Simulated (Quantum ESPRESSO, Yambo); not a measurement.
# Te2W (2H monolayer): changed settings of a GW run in Yambo

A base run on Te2W (2H monolayer), then changed inputs.

Main program and level: Yambo 5.3.0; PBE and many-body steps on it, plane waves.

**1. The starting structure**

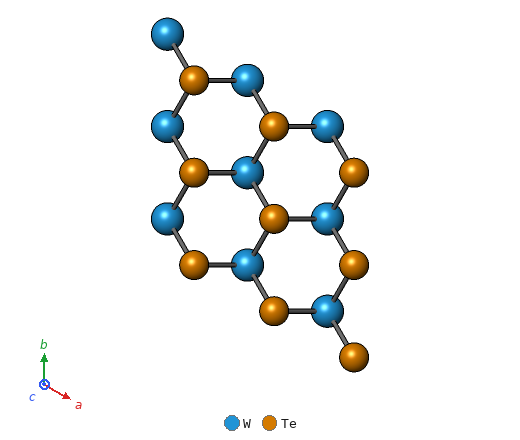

The starting structure, seen from above (tungsten blue, tellurium orange). 3×3×1 cells are drawn.

The cell holds 3 atoms: 1 W and 2 Te. Cell: a = 3.563 Å, b = 3.563 Å, c = 17.000 Å, α = 90.0°, β = 90.0°, γ = 120.0°. Vacuum lies along c.

As a file:

```cif
data_structure
_symmetry_space_group_name_H-M 'P 1'
_symmetry_Int_Tables_number 1
_cell_length_a 3.5632
_cell_length_b 3.5632
_cell_length_c 17.0000
_cell_angle_alpha 90.000
_cell_angle_beta 90.000
_cell_angle_gamma 120.000
_cell_volume 186.92
loop_
_atom_site_label
_atom_site_type_symbol
_atom_site_fract_x
_atom_site_fract_y
_atom_site_fract_z
_atom_site_occupancy
W1 W 0.33333 0.66667 0.50000 1
Te2 Te 0.66667 0.33333 0.60682 1
Te3 Te 0.66667 0.33333 0.39318 1
```

The structure was relaxed with PBE. The runs that relaxed it are not among those shown. Spin-orbit coupling is left out unless a step names it.

**2. Base**

This step: Yambo 5.3.0; G0W0 on PBE, plane waves, norm-conserving pseudopotentials.

G0W0 replaces the xc potential by the self-energy, built once from these orbitals. Only a window of levels is corrected, while the sums run over the empty bands that the input names.

File gw2.in:

```
HF_and_locXC
gw0
dyson
ppa
em1d
rim_cut
rim_w
RandQpts= 3000000
RandGvec= 100 RL
CUTGeo= "slab z"
RandGvecW= 9 RL
EXXRLvcs= 88 Ry
VXCRLvcs= 352 Ry
Chimod= "HARTREE"
% BndsRnXp
 1 | 146 |
%
NGsBlkXp= 8 Ry
% LongDrXp
 1 | 1 | 0 |
%
% GbndRnge
 1 | 146 |
%
DysSolver= "n"
ExtendOut
PPAPntXp= 27.21138 eV
% QPkrange
 7 | 7 | 30 | 33 |
 1 | 1 | 30 | 33 |
%
```

Run with:

```sh
$ OMP_NUM_THREADS=1 mpirun -n 4 yambo -F gw2.in -J gw2 -C gw2 > gw2.log
```

The program printed:

```text
 Yambo, version 5.3.0

 [02] CORE Variables Setup
 =========================

  [... cell, symmetries and grids as in the set-up ...]

  [02.05] Energies & Occupations
  ==============================

  [X] === General ===
  [X] Electronic Temperature                        :  0.000000  0.000000 [eV K]
  [X] Bosonic    Temperature                        :  0.000000  0.000000 [eV K]
  [X] Finite Temperature mode                       : no
  [X] El. density                                   :  0.33169E+24 [cm-3]
  [X] Fermi Level                                   :  2.903854 [eV]

  [X] === Gaps and Widths ===
  [X] Conduction Band Min                           :  1.051632 [eV]
  [X] Valence Band Max                              :  0.000000 [eV]
  [X] Filled Bands                                  :  31
  [X] Empty Bands                                   :   32  279
  [X] Direct Gap                                    :  1.051632 [eV]
  [X] Direct Gap localized at k                     :   7
  [X] Indirect Gap                                  :  1.051632 [eV]
  [X] Indirect Gap between kpts                     :   7   7
  [X] Last valence band width                       :  0.859828 [eV]
  [X] 1st conduction band width                     :  1.956923 [eV]

 [03] Transferred momenta grid and indexing
 ==========================================

 IBZ Q-points                                      :   7
 BZ  Q-points                                      :   36

 K/Q-points units:
 rlu = crystal or reduced units; cc = cartesian coordinates; iku = interal k-units

 Q [1]          [rlu]:  0.000000  0.000000  0.000000
 Q [2]          [rlu]: -0.18143E-16  0.16667       0.0000
 Q [3]          [rlu]: -0.36286E-16  0.33333       0.0000
 Q [4]          [rlu]:  0.54429E-16 -0.50000       0.0000
 Q [5]          [rlu]:  0.166667  0.166667  0.000000
 Q [6]          [rlu]:  0.166667  0.333333  0.000000
 Q [7]          [rlu]:  0.333333  0.333333  0.000000

 [04] Coloumb potential Random Integration (RIM)
 ===============================================

 Performing RIM of v_slab

  [04.01] RIM initialization
  ==========================

  * Diagonal components only detected *

  8 x (sBL volume)        :  0.043699 [a.u.]
  sBZ random points       :  3000000
  Points outside the sBZ  :  24001124
  RL volume               :  0.196647 [a.u.]
  Integrated volume       :  0.196638 [a.u.]

  [04.02] RIM integrals
  =====================

  Gamma point sphere radius             :  0.042166 [a.u.]
  Points outside the sphere             :  2398760
  [Int_sBZ(q=0) 1/q^2]*(Vol_sBZ)^(-1/3) =:  7.597064
                                 should be <:  7.795600

  Summary of Coulomb integrals for non-metallic bands |Q|[au] RIM/Bare

  Q [1] 0.100000E-4 0.974532 * Q [2] 0.179581 1.053537
  Q [5] 0.311044 1.038070 * Q [3] 0.359163 1.031120
  Q [6] 0.475128 1.019383 * Q [4] 0.538744 1.015635
  Q [7] 0.622088 1.011488
  Non-periodic chartesian directions : none
  Optical renormalization            :  32.12534 [au]
  Polarizability dimension           : length

 [05] Coloumb potential CutOffslab
 =================================

 Cut directionsZ
 Slab Cutoff:Z
 Symmetry test passed : yes

 [WARNING] [Xp] User bands 1-146 break level degeneracy

 [06] Dipoles
 ============

  [06.01] Setup: observables and procedures
  =========================================

  [WARNING] [x,Vnl] slows the Dipoles computation. To neglect it rename the ns.kb_pp file

 [07] Dynamic Dielectric Matrix (PPA)
 ====================================

 [WR./gw2//ndb.pp]---------------------------------------------------------------
  Brillouin Zone Q/K grids (IBZ/BZ)                :    7   36    7   36
  RL vectors                                       :  21101 [WF]
  Coulomb cutoff potential                         : slab z
  Electronic Temperature                           :  0.000000 [K]
  Bosonic    Temperature                           :  0.000000 [K]
[...]
E_xc :  -97.07345 [Ry]

  Local XC kind (lXC) : Perdew, Burke & Ernzerhof(X)+Perdew, Burke & Ernzerhof(C)
  Non-Local XC kind (nlXC) : Hartree-Fock

  Corrections @ K [1] :  [eV]
 <30|nlXC|30> = -16.56206  0.44257E-18 <30|lXC|30> = -15.69477 -0.75527E-15
 <31|nlXC|31> = -14.81687  0.42187E-17 <31|lXC|31> = -14.15362 -0.28323E-15
 <32|nlXC|32> = -10.57776 -0.30790E-18 <32|lXC|32> = -14.71679 -0.23602E-16
 <33|nlXC|33> = -10.57775 -0.20786E-18 <33|lXC|33> = -14.71679  0.37763E-15

  Corrections @ K [7] :  [eV]
 <30|nlXC|30> = -16.28050 -0.13871E-17 <30|lXC|30> = -14.09000 -0.14161E-15
 <31|nlXC|31> = -14.70542  0.10596E-16 <31|lXC|31> = -14.67974  0.000000
 <32|nlXC|32> = -11.44406  0.17195E-17 <32|lXC|32> = -15.56507  0.14161E-15
 <33|nlXC|33> = -9.681105  0.94506E-18 <33|lXC|33> = -13.95716  0.000000

  [08.01] Hartree-Fock occupations report
  =======================================

  [Hartree-Fock] === General ===
  [Hartree-Fock] Electronic Temperature             :  0.000000  0.000000 [eV K]
  [Hartree-Fock] Bosonic    Temperature             :  0.000000  0.000000 [eV K]
  [Hartree-Fock] Finite Temperature mode            : no
  [Hartree-Fock] El. density                        :  0.33169E+24 [cm-3]
  [Hartree-Fock] Fermi Level                        :  2.903854 [eV]

  [Hartree-Fock] === Gaps and Widths ===
  [Hartree-Fock] Conduction Band Min                :  1.343402 [eV]
  [Hartree-Fock] Valence Band Max                   : -0.025681 [eV]
  [Hartree-Fock] Filled Bands                       :  31
  [Hartree-Fock] Empty Bands                        :   32  279
  [Hartree-Fock] Direct Gap                         :  1.972921 [eV]
  [Hartree-Fock] Direct Gap localized at k          :   5
  [Hartree-Fock] Indirect Gap                       :  1.369083 [eV]
  [Hartree-Fock] Indirect Gap between kpts          :   7   5
  [Hartree-Fock] Last valence band width            :  1.145664 [eV]
  [Hartree-Fock] 1st conduction band width          :  5.804180 [eV]

 [09] Dyson equation: Newton solver
 ==================================

  [09.01] RIM-W interpolation
  ===========================

  [WARNING] RIM-W works only for 2D semiconductors with slab cutoff
  Found compatible q grid: 2D
  q_min[ 1 ]:  0.16667      0.21503E-11   0.0000     [rlu]
   0.166667  0.083333  0.000000 [iku]
  q_min[ 2 ]:  0.18143E-16  0.16667       0.0000     [rlu]
   0.18143E-16  0.16667       0.0000     [iku]
  G-vectors :   9
  G-vectors loaded:   63
  Number of interpolated frequencies:  2

  Evaluating coefficients q = 0
  Evaluating coefficients q = 0

  [09.02] RIM-W integrals
  =======================

  8 x (sBL volume)        :  0.043699 [a.u.]
  sBZ random points       :  3000000
  Points outside the sBZ  :  24001124
  RL volume               :  0.196647 [a.u.]
  Integrated volume       :  0.196638 [a.u.]

  [09.03] RIM integrals
  =====================

  Comparison between head Wc = W - v averages: < Wc > [au] RIM-W/RIM

   < -Wc [Q = 1] > 0.427410E-1 0.849155E-4 * < -Wc [Q = 2] > 0.005414 0.005231
   < -Wc [Q = 3] > 0.967856E-3 0.949689E-3 * < -Wc [Q = 4] > 0.331145E-3 0.327780E-3
   < -Wc [Q = 5] > 0.001404 0.001371 * < -Wc [Q = 6] > 0.465469E-3 0.460379E-3
   < -Wc [Q = 7] > 0.224334E-3 0.222839E-3

  Comparison between head Wc = W - v averages: < Wc > [au] RIM-W/RIM

   < -Wc [G = 1,G`=0] > 0.427410E-1 0.849155E-4 * < -Wc [G = 2,G`=0] >-0.002462 0.000000
   < -Wc [G = 3,G`=0] >-0.002462 0.000000 * < -Wc [G = 4,G`=0] >-0.347973E-4  0.00000
   < -Wc [G = 5,G`=0] >-0.347973E-4  0.00000 * < -Wc [G = 6,G`=0] > 0.175139E-3  0.00000
   < -Wc [G = 7,G`=0] > 0.175139E-3  0.00000 * < -Wc [G = 8,G`=0] >-0.175759E-4  0.00000
   < -Wc [G = 9,G`=0] >-0.175759E-4  0.00000

 [10] G0W0 (W PPA)
 =================

 [  GW  ] Bands range     :    1  146
 [GW/PPA] G damping       :  0.100000 [eV]

 QP @ state[ 1 ] K range:  1  1
 QP @ state[ 1 ] b range:   30   33
 QP @ state[ 2 ] K range:   7   7
 QP @ state[ 2 ] b range:   30   33

  Sc/G bands                                       :    1  146
  Sc/G damping                                     :  0.100000 ev
  Sc bands terminator                              : no
  Sx RL components                                 :  17501

  QP @ state[ 1 ] K range                          :  1  1
  QP @ state[ 1 ] b range                          :   30   33
  QP @ state[ 2 ] K range                          :   7   7
  QP @ state[ 2 ] b range                          :   30   33
  GF energies kind                                 : Perdew, Burke & Ernzerhof(X)+Perdew, Burke & Ernzerhof(C)
  GF WF`s kind                                     : Perdew, Burke & Ernzerhof(X)+Perdew, Burke & Ernzerhof(C)
  Xs energies kind                                 : Perdew, Burke & Ernzerhof(X)+Perdew, Burke & Ernzerhof(C)
  Xs WF`s kind                                     : Perdew, Burke & Ernzerhof(X)+Perdew, Burke & Ernzerhof(C)

 [14] Game Over & Game summary
```

The job ended after 8.7 min (4 MPI ranks of Arm Neoverse V1, shared host; peak memory 4.1 GiB).

Numbers from this step:

```yaml
g0w0_gap_on_the_points_computed: 1.742 eV
starting_gap_on_the_mesh: 1.052 eV
k_of_the_valence_top: 0.3333, 0.3333, 0
k_of_the_conduction_bottom: 0.3333, 0.3333, 0
least_direct_g0w0_gap_on_the_computed_points: 1.742 eV
z_at_the_valence_top: 0.7327
z_at_the_conduction_bottom: 0.7270
```

The gap on the mesh goes from 1.05 eV to 1.74 eV, a correction of +0.69 eV.

**3. Scissors in G**

gw6.in, as its differences from gw2.in of step 2:

```diff
@@ -31 +31,4 @@
 %
+% GfnQP_E
+ 0.5 | 1.0 | 1.0 |
+%
```

Run with:

```sh
$ OMP_NUM_THREADS=1 mpirun -n 4 yambo -F gw6.in -J gw6,gw2_W -C gw6 > gw6.log
```

The program printed:

```text
 Yambo, version 5.3.0

 [02] CORE Variables Setup
 =========================

  [... cell, symmetries and grids as in the set-up ...]

  [02.05] Energies & Occupations
  ==============================

  [X] === General ===
  [X] Electronic Temperature                        :  0.000000  0.000000 [eV K]
  [X] Bosonic    Temperature                        :  0.000000  0.000000 [eV K]
  [X] Finite Temperature mode                       : no
  [X] El. density                                   :  0.33169E+24 [cm-3]
  [X] Fermi Level                                   :  2.903854 [eV]

  [X] === Gaps and Widths ===
  [X] Conduction Band Min                           :  1.051632 [eV]
  [X] Valence Band Max                              :  0.000000 [eV]
  [X] Filled Bands                                  :  31
  [X] Empty Bands                                   :   32  279
  [X] Direct Gap                                    :  1.051632 [eV]
  [X] Direct Gap localized at k                     :   7
  [X] Indirect Gap                                  :  1.051632 [eV]
  [X] Indirect Gap between kpts                     :   7   7
  [X] Last valence band width                       :  0.859828 [eV]
  [X] 1st conduction band width                     :  1.956923 [eV]

 [03] Transferred momenta grid and indexing
 ==========================================

 IBZ Q-points                                      :   7
 BZ  Q-points                                      :   36

 K/Q-points units:
 rlu = crystal or reduced units; cc = cartesian coordinates; iku = interal k-units

 Q [1]          [rlu]:  0.000000  0.000000  0.000000
 Q [2]          [rlu]: -0.18143E-16  0.16667       0.0000
 Q [3]          [rlu]: -0.36286E-16  0.33333       0.0000
[...]
[G+QP] Last valence band width                    :  0.859828 [eV]
  [G+QP] 1st conduction band width                  :  1.956923 [eV]

  [coarse-grid] Minimum Bare Gap        [ev]:  1.051632
  [coarse-grid] Minimum Gap Correction  [ev]:  0.500000

  Eqp @ K [1]
  -159.2953 -159.2953 -109.3418 -109.3418 -109.3418 -109.3418 -109.2803 -109.2803
  -74.00858 -38.20106 -38.18507 -38.18507 -36.63281 -36.63281 -36.62282 -36.62282
  -36.57707 -36.57707 -36.56753 -36.56617 -36.56617 -36.55923 -12.96552 -11.81696
[...]
Eqp @ K [2]
[...]
Eqp @ K [3]
[...]
Eqp @ K [4]
[...]
Eqp @ K [5]
[...]
Eqp @ K [6]
[...]
Eqp @ K [7]
[...]
12.08367  12.17343  12.42388  12.67723  12.77686  12.87169  13.87710  14.10032
   14.46941  14.78173  14.98697  15.01165  16.23232  17.73685  17.79363  17.96407

 [07] Dipoles
 ============

  [07.01] Setup: observables and procedures
  =========================================

 [08] Dynamic Dielectric Matrix (PPA)
 ====================================

  Sc/G bands                                       :    1  146
  Sc/G damping                                     :  0.100000 ev
  Sc bands terminator                              : no
  Sx RL components                                 :  17501

  QP @ state[ 1 ] K range                          :  1  1
  QP @ state[ 1 ] b range                          :   30   33
  QP @ state[ 2 ] K range                          :   7   7
  QP @ state[ 2 ] b range                          :   30   33
  GF energies kind                                 : Perdew, Burke & Ernzerhof(X)+Perdew, Burke & Ernzerhof(C)+ user defined corrections @E
  GF WF`s kind                                     : Perdew, Burke & Ernzerhof(X)+Perdew, Burke & Ernzerhof(C)
  Xs energies kind                                 : Perdew, Burke & Ernzerhof(X)+Perdew, Burke & Ernzerhof(C)
  Xs WF`s kind                                     : Perdew, Burke & Ernzerhof(X)+Perdew, Burke & Ernzerhof(C)

 [15] Game Over & Game summary
```

It took 1.8 min on 4 MPI ranks; peak memory 4.1 GiB; 7.4 min of CPU time.

Numbers from this step:

| Property | Result |
| --- | --- |
| G0W0 gap on the points computed | 1.826 eV |
| starting gap on the mesh | 1.052 eV |
| k of the valence top | 0.3333, 0.3333, 0 |
| k of the conduction bottom | 0.3333, 0.3333, 0 |
| least direct G0W0 gap on the computed points | 1.826 eV |
| Z at the valence top | 0.7347 |
| Z at the conduction bottom | 0.7438 |

The program's own table gives 1.954 eV, which is too large where the input levels are shifted: this version takes Σc at the unshifted level E₀, yet steps from the shifted one. The value above is the Newton step from E₀, E₀ + Z(Σc + Σx − Vxc), rebuilt from the printed columns.

(Part 1 of 2 ends here.)

[Paths, hosts, dates, memory and timing lines, banners, echoed tables and standing remarks are left out of the program output.]

[Logs are printed without paths, hosts, clocks, repeated set-up lines and the standing remarks that a program may print on its own settings, such as how far it seeks lower states.]

[Runs of the session that timed out or met a known fault of the program may be left out.]

[Hosts, paths, dates, database ids (printed as entryN), source tags and the programs' standing remarks are cut or masked in the printed files.]

[This study's Quantum ESPRESSO runs used version 7.5.]
